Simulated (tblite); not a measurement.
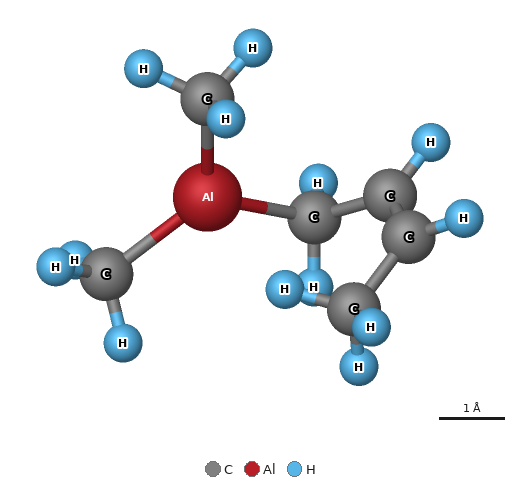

**Figure 1.** The structure as given in the input (ball-and-stick view, seen at a tilt). Sticks mark near contacts. Bond lengths as drawn: Al–C 1.99 to 2.03 Å, C–C 1.33 to 1.49 Å and C–H 1.08 to 1.11 Å.

## Nudged elastic band, with input and output: C6H13Al

C6H13Al, computed with GFN2-xTB climbing-image nudged elastic band, gas phase (tblite 0.8.0).

The run did not end well.

Input
```
{"job": {"xc": "GFN2-xTB", "basis": "xTB", "kind": "neb"}, "charge": 0, "multiplicity": 1}
C      1.933671    -0.329602     0.960542
C      2.077708     0.637589    -0.163492
C      1.283984     0.599664    -1.232975
C      0.193290    -0.391302    -1.402078
Al    -1.101730    -0.095037     0.130333
C     -2.053080    -1.702684     0.826305
C     -1.419001     1.762271     0.775832
H      2.533416    -0.042241     1.819874
H      2.215327    -1.339760     0.659606
H      0.871227    -0.378249     1.270389
H      2.852871     1.385165    -0.078502
H      1.413184     1.339883    -2.012280
H      0.579497    -1.411708    -1.261065
H     -0.207808    -0.342733    -2.417660
H     -2.798728    -2.074412     0.115166
H     -2.594100    -1.493786     1.755133
H     -1.387738    -2.548379     1.032853
H     -2.455197     1.921823     1.092169
H     -1.205018     2.508547     0.002952
H     -0.793791     2.028480     1.635724
```

The first line tells a small driver script what to run in tblite; the rest is the geometry in Å.

Run as:
```bash
OMP_NUM_THREADS=1 python <driver script> task.json out
```

What the program printed
```
image   E - E0 / eV
  0       0.0000
  1       0.0423
  2       0.1354
  3       0.5081
  4       0.3802
  5       0.3387
  6       0.3290
```

Outcome

- outcome: not converged
- forward barrier: 0.508 eV
- hardware: 1 CPU thread, shared host
- wall time: 12 s
- peak memory: 0.21 GiB

Diagnosis

The run did not converge. At least one of its steps failed, so the values that rest on that step are not results.

Hardware: one thread of Intel Xeon Platinum 8175M. The machine was shared with other jobs.
